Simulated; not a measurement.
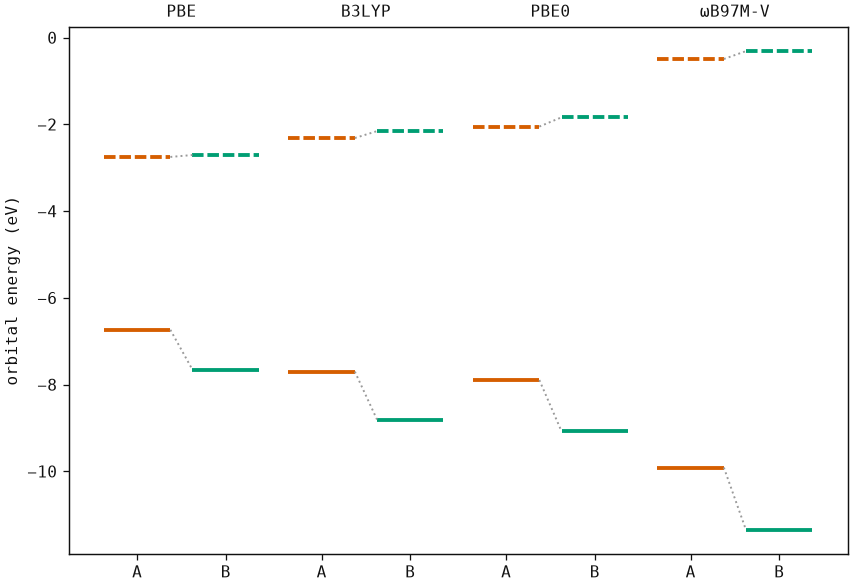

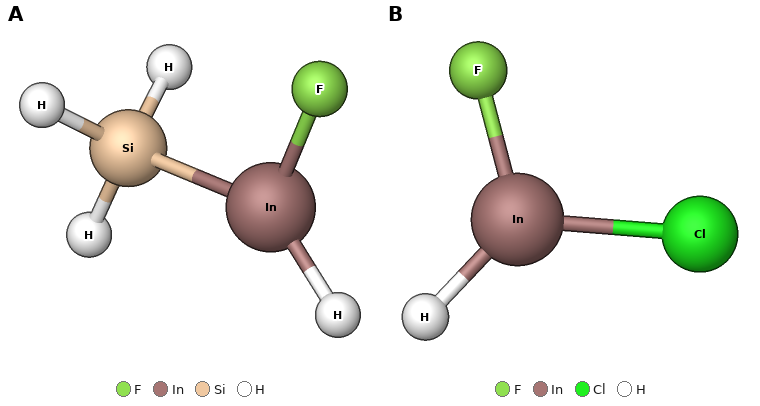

One change: A, InSiH₄F (SMILES [F][InH][SiH3]), becomes B, InHClF (SMILES [F][InH][Cl]). SiH₃ on In is replaced by Cl. HOMO (solid) and LUMO (dashed) computed in def2-TZVPP at PBE0-D4/def2-TZVP geometries, both minima by their frequencies, gas phase.

> What does the change do to HOMO and LUMO?

PBE: the HOMO falls by 0.92 eV, the LUMO rises by 0.04 eV, and the separation goes from 3.99 to 4.95 eV. B3LYP: the HOMO falls by 1.10 eV, the LUMO rises by 0.16 eV, and the separation goes from 5.39 to 6.65 eV. PBE0: the HOMO falls by 1.18 eV, the LUMO rises by 0.21 eV, and the separation goes from 5.84 to 7.24 eV. ωB97M-V: the HOMO falls by 1.44 eV, the LUMO rises by 0.18 eV, and the separation goes from 9.42 to 11.04 eV.

> Do the functionals agree on the effect?

They agree on the direction for both levels; the HOMO shift lies between −1.44 and −0.92 eV and the LUMO shift between 0.04 and 0.21 eV, while the separations themselves differ by up to 6.1 eV between functionals.

Note: core potentials past krypton; spin-orbit coupling is left out, and with In it can shift these values.
